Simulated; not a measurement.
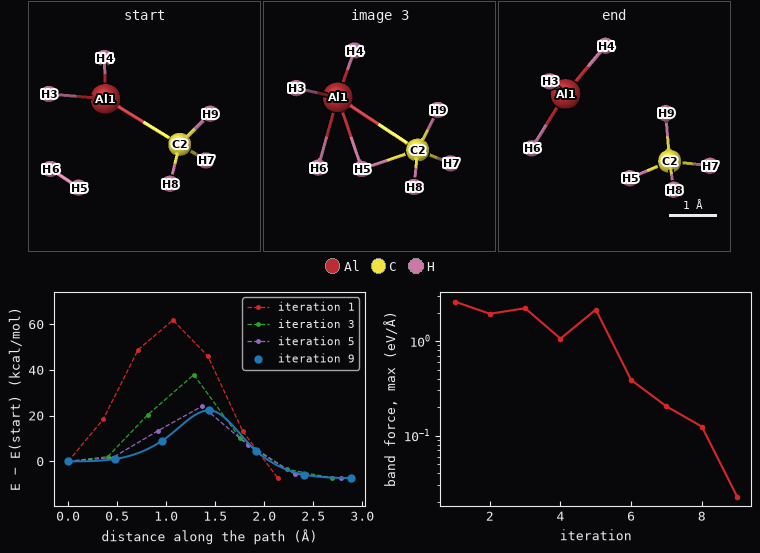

NEB run on CH₇Al, made up of CH$_{5}$Al and H2. Images are numbered from 0 (start) to 6 (end). The plot follows the band through its iterations. A ball-and-stick model, seen from a free direction.

Method: RKS PBE0-D4/def2-SVP. Settings: 5 movable images; climbing image.

### Judge this run.

The run is converged, with reservations. The band converged in 9 iterations. The largest component of the band force went from 2.6 to 0.023 eV/Å. The climbing image converged on the top of the path. The largest force component is 0.34 eV/Å at the start and 0.30 eV/Å at the end; unless such forces sit on atoms held in place, that end is no minimum, and the barrier measured from it can be far off. The first iteration put the highest image at 61.8 kcal/mol. The highest point, image 3, lies 22.3 kcal/mol above the start and 29.6 kcal/mol above the end; the end is at −7.3 kcal/mol relative to the start.

Limits of the set-up: the start holds two separate molecules, 2.2 Å apart at their closest, whose relative position is a soft coordinate.

Cost: 66 s on 2 threads of Arm Neoverse V1 (shared host).
